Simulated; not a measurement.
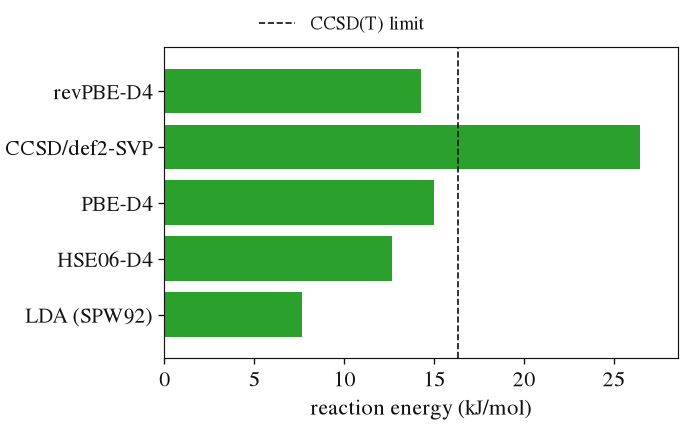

Electronic reaction energy of CH₂BFO (FB1CO1) + NH₃ (N) → CH₄BNO (NB1CO1) + HF (F) (SMILES in brackets) at several levels (functionals in def2-TZVPP unless a basis is named), isolated molecules at PBE0-D4 triple-zeta geometries, minima by their frequencies, no zero-point or thermal terms. The line is frozen-core CCSD(T) at the basis limit (MP2 extrapolated from triple and quadruple zeta, plus CCSD(T) less MP2 in a smaller set). The distance of CCSD/def2-SVP to the limit includes basis error.

**What do zero-point energy and temperature add?**

Zero-point change −1.5 kJ/mol; at 298.15 K and 1 bar the CCSD(T) limit plus thermal terms gives an enthalpy of reaction of 15.2 and a free energy of 18.4 kJ/mol (harmonic PBE0-D4 modes, ideal gas).

**Give the values.**

```
        level  kJ/mol  less CCSD(T) limit
    revPBE-D4    14.3                −2.1
CCSD/def2-SVP    26.4                10.1
       PBE-D4    15.0                −1.3
     HSE06-D4    12.7                −3.7
  LDA (SPW92)     7.7                −8.7
CCSD(T) limit    16.3                 0.0
```
